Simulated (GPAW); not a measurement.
## Property calculation, with input and output: PH2F

PH2F (phosphinous fluoride(8ci,9ci)), SMILES FP, computed with PBE/real-space grid, scalar-relativistic datasets (GPAW 26.7.0).

The geometry comes from this level: GFN2-xTB.

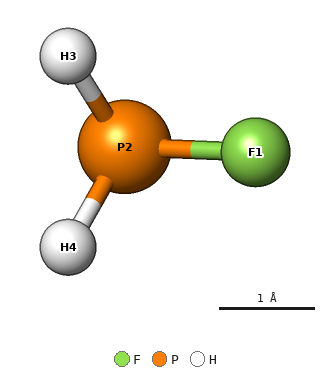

The structure (ball-and-stick view, seen on its broad side; atoms are numbered from 1 in the order of the input). Bond lengths as drawn: F–P 1.63 Å and H–P 1.41 Å.

Input (run.py):
```python
import numpy as np
from ase.io import read
from ase.units import Debye
from gpaw import GPAW

# Set up the molecule
atoms = read('run.xyz')
atoms.center(vacuum=4.5)

# Calculator
dft = GPAW(mode='fd', maxiter=150, xc='PBE', h=0.18, txt='-')
atoms.calc = dft

energy = atoms.get_potential_energy()
print(f'Energy = {energy:.5f} eV')
forces = atoms.get_forces()
print('Forces (eV/Ang)')
for symbol, f in zip(atoms.symbols, forces):
    print(f'{symbol:2} {f[0]:9.4f} {f[1]:9.4f} {f[2]:9.4f}')
dipole = atoms.get_dipole_moment() / Debye
print(f'Dipole: {np.linalg.norm(dipole):.3f} D')
homo, lumo = dft.get_homo_lumo()
print(f'HOMO = {homo:.3f} eV')
print(f'LUMO = {lumo:.3f} eV')
print(f'Gap = {lumo - homo:.3f} eV')
```

File run.xyz:
```
4

F      1.160540     0.668850    -0.222660
P     -0.072030    -0.369080    -0.479670
H     -1.053910     0.574260    -0.129560
H     -0.034600    -0.874030     0.831900
```

Machine: 1 thread of Intel Xeon @ 2.50GHz (Skylake/Cascade Lake), 12 GiB of memory available, shared host.

Command:
```bash
python3 -u run.py | tee run.out
```

Log:
```
__  _  _
 | _ |_)|_||  |
 |__||  | ||/\| - 26.7.0

units:  Angstrom and eV
cores:  1
OpenMP: False

Versions:
  Python: 3.12.14
  ASE:    3.29.0
  Numpy:  2.5.5
  Scipy:  1.18.1
  Libxc:  7.0.0

        _gpaw.cpython-312-x86_64-linux-gnu.so

Input parameters:
  mode=FD(),
  h=0.18,
  maxiter=150,
  xc=XC(name='PBE')

Diagonalizing LCAO Hamiltonian
Converting LCAO to fd mode
       .---------------------------.
      /|                           |
     / |                           |
    /  |                           |
   /   |                           |
  /    |                           |
 *     |                           |
 |     |                           |
 |     |                           |
 |     |         H                 |
 |     |        H P  F             |
 |     |                           |
 |     |                           |
 |     .---------------------------.
 |    /                           /
 |   /                           /
 |  /                           /
 | /                           /
 |/                           /
 *---------------------------*

Atoms  # Å, Bohr magnetons
|   | symbol |        x |        y |        z |    initial magnetic moments |
|---|--------|----------|----------|----------|-----------------------------|
| 0 |      F | 6.714450 | 6.042880 | 4.757010 | ( 0.0000,  0.0000,  0.0000) |
| 1 |      P | 5.481880 | 5.004950 | 4.500000 | ( 0.0000,  0.0000,  0.0000) |
| 2 |      H | 4.500000 | 5.948290 | 4.850110 | ( 0.0000,  0.0000,  0.0000) |
| 3 |      H | 5.519310 | 4.500000 | 5.811570 | ( 0.0000,  0.0000,  0.0000) |

Unit cell  # Å
| periodic |         x |         y |         z |   lengths |    angles |
|----------|-----------|-----------|-----------|-----------|-----------|
|       no | 11.214450 |  0.000000 |  0.000000 | 11.214450 | 90.000000 |
|       no |  0.000000 | 10.542880 |  0.000000 | 10.542880 | 90.000000 |
|       no |  0.000000 |  0.000000 | 10.311570 | 10.311570 | 90.000000 |

Number of symmetries: 1
Symmetry operations  # r_c * U_cc + t_c -> r_c
|   | kind |            matrix            |
|---|------|------------------------------|
| 0 |  E   |  1, 0, 0,  0, 1, 0,  0, 0, 1 |

BZ-sampling:
  Number of BZ points: 1
  Number of IBZ points: 1

  Monkhorst-Pack size: [1, 1, 1]
  Monkhorst-Pack shift: [0, 0, 0]

K-points  # in reciprocal-cell coordinates
|   |                                coordinates |     weight |
|---|--------------------------------------------|------------|
| 0 | (  0.00000000,   0.00000000,   0.00000000) | 1.00000000 |

Uniform wave function grid shape: (np.int64(63), np.int64(59), np.int64(55))
Spin-components: 1 (collinear spins)
Bands:           10
Projectors:      16
Spin-degeneracy: 2
Datatype:        float64

  Storage: CPU
  Wave functions: 16_354_800 bytes (16_354_800 per core)

Parallelization:
  kpt:    1
  domain: 1
  band:   1

Density:
  Valence electrons: 14.0
  Components: 1
  Grid points: [64 60 56]
  Charge: 0.0  # |e|

Potential:
  Grid points: [64 60 56]

species:
  F:
    name:    Fluorine
    Z:       9.0
    valence: 7
    core:    2
    charge:  0.0  # [|e|]
    file:    F.PBE.gz
    compensation charges:
      type: gauss
      rc: 0.20  # [Å]
      lmax: 2
    cutoffs:
      filter: 1.14  # [Å]
      core: 0.74  # [Å]
    projectors
    | kind |    occ | energy [eV] | rcut [Å] |
    |------|--------|-------------|----------|
    |   2s |  2.000 |     -29.898 |    0.635 |
    |   2p |  5.000 |     -11.110 |    0.635 |
    |    s |        |      -2.687 |    0.635 |
    |    p |        |      16.102 |    0.635 |
    |    d |        |       0.000 |    0.635 |

    Using partial waves for F as LCAO basis

  P:
    name:    Phosphorus
    Z:       15.0
    valence: 5
    core:    10
    charge:  0.0  # [|e|]
    file:    P.PBE.gz
    compensation charges:
      type: gauss
      rc: 0.30  # [Å]
      lmax: 2
    cutoffs:
      filter: 1.69  # [Å]
      core: 1.81  # [Å]
    projectors
    | kind |    occ | energy [eV] | rcut [Å] |
    |------|--------|-------------|----------|
    |   3s |  2.000 |     -13.968 |    0.953 |
    |   3p |  3.000 |      -5.506 |    0.953 |
    |    s |        |      13.244 |    0.953 |
    |    p |        |      21.705 |    0.953 |
    |    d |        |       0.000 |    0.953 |

    Using partial waves for P as LCAO basis

  H:
    name:    Hydrogen
    Z:       1.0
    valence: 1
    core:    0
    charge:  0.0  # [|e|]
    file:    H.PBE.gz
    compensation charges:
      type: gauss
      rc: 0.15  # [Å]
      lmax: 2
    cutoffs:
      filter: 0.85  # [Å]
      core: 0.53  # [Å]
    projectors
    | kind |    occ | energy [eV] | rcut [Å] |
    |------|--------|-------------|----------|
    |   1s |  1.000 |      -6.494 |    0.476 |
    |    s |        |      20.717 |    0.476 |
    |    p |        |       0.000 |    0.476 |

    Using partial waves for H as LCAO basis

Reference energy: -12041.974768  # eV

eigensolver:
  PPCG
  Converge bands: occupied
  niter=2

density mixing:
  MSR1-Mixer
  Pratt-step length: 0.05
  Maximum mixing coefficient: 0.75
  Old densities: 10
  SVD Regularization: 0.005
  Good broyden scale: 1.0
  Trust region scale: 1.0
  Backstep threshold: 4.0
  History deletion threshold: 6.0
  Fourier metric: weight=20.0, sigma=0.015

occupation numbers:
  # Zero width

FastPoissonSolver using
    Stencil: 6*3+1=19 point O(h^6) finite-difference Laplacian
    FFT axes: []
    FST axes: [np.int64(2), np.int64(1), np.int64(0)]

xc functional:
  name: PBE with 2 nearest neighbor stencil
interpolation: tri-quintic # 5. degree polynomial

Initialization done in: 2.946 s

convergence criteria:
- Maximum [total energy] change in last 3 cyles: 0.0005 eV / valence electron
- Maximum integral of absolute [dens]ity change: 0.0001 electrons / valence electron
- Maximum integral of absolute [eigenst]ate change: 4e-08 eV^2 / valence electron
maximum number of iterations: 150

SCF iterations
|iter     |     time |      energy | eigst |  dens |
|---------|----------|-------------|-------|-------|
|iter:   1| 00:00:03 |  -17.494337 | +1.11 |       |
|iter:   2| 00:00:05 |  -17.387333 | -0.08 | -0.80 |
|iter:   3| 00:00:07 |  -16.598588 | +0.22 | -0.84 |
|iter:   4| 00:00:08 |  -16.572650 | -0.64 | -1.35 |
|iter:   5| 00:00:10 |  -16.573194 | -1.33 | -1.82 |
|iter:   6| 00:00:11 |  -16.573593c| -2.03 | -2.28 |
|iter:   7| 00:00:13 |  -16.573730c| -3.10 | -2.70 |
|iter:   8| 00:00:14 |  -16.573743c| -3.76 | -3.18 |
|iter:   9| 00:00:16 |  -16.573743c| -4.79 | -3.78 |
|iter:  10| 00:00:18 |  -16.573744c| -5.31 | -4.14c|
|iter:  11| 00:00:19 |  -16.573744c| -6.20 | -4.58c|
|iter:  12| 00:00:21 |  -16.573744c| -6.65 | -5.05c|
|iter:  13| 00:00:23 |  -16.573744c| -7.63c| -5.39c|

Converged in 13 steps
SCF loop duration: 20.085 s (1.545 s/step)
Energy contributions relative to reference atoms: (reference = -12041.974768)

Energy contributions:
  Kinetic:          20.400387
  Coulomb:         -21.685768
  Zero:              0.163546
  External:          0.000000
  Xc:              -15.451910
  Entropy:           0.000000
  Spinorbit:         0.000000
  ----------------------------
  Free energy:     -16.573744
  Extrapolated:    -16.573744

dipole moment: (-0.243657, -0.120657, 0.076439)  # |e|*Ang

Fermi level: -4.414
Eigenvalues  # (at kpt = [0.000, 0.000, 0.000])
| band index |      eig [eV] | occ [0-2] |
|------------|---------------|-----------|
|          0 |       -29.881 |     2.000 |
|          1 |       -16.238 |     2.000 |
|          2 |       -11.818 |     2.000 |
|          3 |       -11.250 |     2.000 |
|          4 |       -10.498 |     2.000 |
|          5 |        -8.677 |     2.000 |
|          6 |        -6.750 |     2.000 |
|          7 |        -2.078 |     0.000 |
|          8 |        -0.403 |     0.000 |
|          9 |        -0.335 |     0.000 |

Gap: 4.672 eV
Transition (v -> c):
  (s=0, k=0, n=6, [0.00, 0.00, 0.00]) -> (s=0, k=0, n=7, [0.00, 0.00, 0.00])
No difference between direct/indirect transitions
vacuum-level: 0.000  # V
Energy = -16.57374 eV

Forces  # eV/Ang
|        x |        y |        z |
|----------|----------|----------|
|  0.59980 |  0.29738 | -0.46602 |  # F    0
|  0.33817 | -0.06536 | -0.46681 |  # P    1
| -0.69885 |  0.24520 |  0.12122 |  # H    2
| -0.21930 | -0.43124 |  0.58174 |  # H    3

Force computation time: 0.061  # s
Forces (eV/Ang)
F     0.5998    0.2974   -0.4660
P     0.3382   -0.0654   -0.4668
H    -0.6989    0.2452    0.1212
H    -0.2193   -0.4312    0.5817
Dipole: 1.357 D
HOMO = -6.750 eV
LUMO = -2.078 eV
Gap = 4.672 eV
```

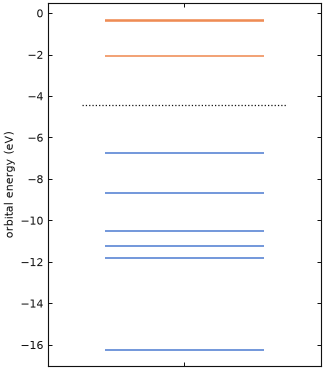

Orbital energies near the frontier; the dotted line parts filled from empty levels, and levels within 0.02 eV of each other stand side by side. Highest filled −6.75 eV, lowest empty −2.08 eV, 4.67 eV apart.

Key numbers:

| quantity | value |
| --- | --- |
| outcome | converged |
| energy relative to the program's reference atoms | −16.5737 eV |
| largest force | 0.816 eV/Å |
| HOMO | −6.75 eV |
| LUMO | −2.08 eV |
| dipole moment | 1.36 D |
| wall time | 24 s |
| peak memory | 0.48 GiB |
